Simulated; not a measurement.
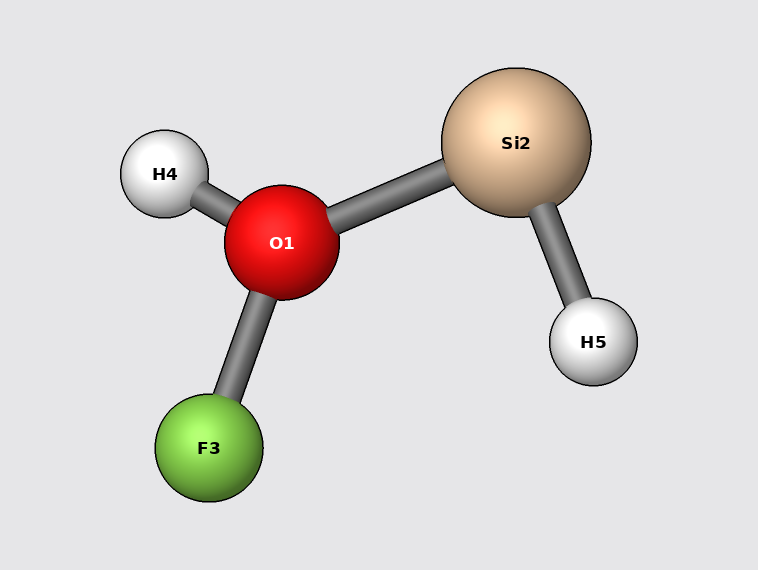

The questions are on Mulliken charges. The species has charge +1 and is a spin singlet. The computed structure is the end point of a PBE0-D4/def2-TZVP optimisation. No frequency run is at hand to confirm it as a minimum. Properties computed with RKS PBE0-D4/def2-TZVP.

> Which atom carries the highest charge (most positive or least negative)?

Si2 (0.61 e).

> And the lowest?

O1 (−0.16 e).

Give the Mulliken charges atom by atom.

| atom | value (e) |
| --- | --- |
| O1 | −0.16 |
| Si2 | 0.61 |
| F3 | −0.01 |
| H4 | 0.44 |
| H5 | 0.12 |

Mulliken values depend strongly on the basis set and can even reverse the polarity of a bond.

The PBE0-D4/def2-TZVP run behind this (5 atoms in its input) took 13 s of wall time on 2 threads of Arm Neoverse V2. The host was shared, and the program was a development build.
